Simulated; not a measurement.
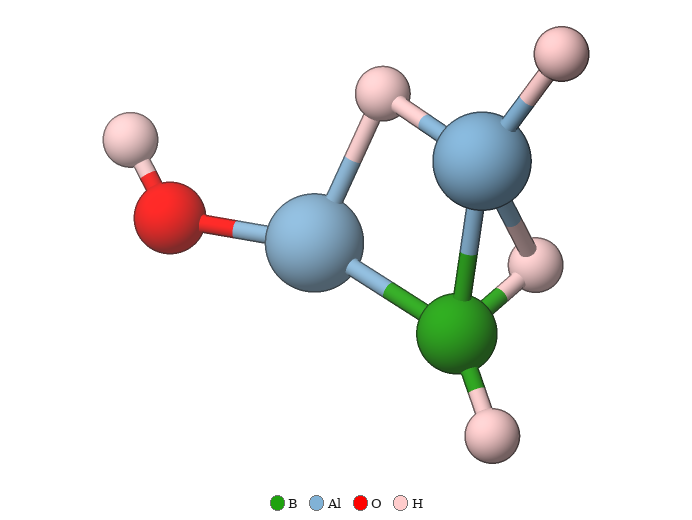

The computed structure is the end point of a PBE0-D4/def2-TZVP optimisation. No frequency run is at hand to confirm it as a minimum. Method: RKS PBE-D4/def2-TZVPP.

**Estimate the dispersion correction.**

−16.2 kJ/mol.

The PBE-D4/def2-TZVPP run behind this (9 atoms in its input) took 3 s of wall time on 2 threads of Arm Neoverse V1. The host was shared, and the program was a development build.
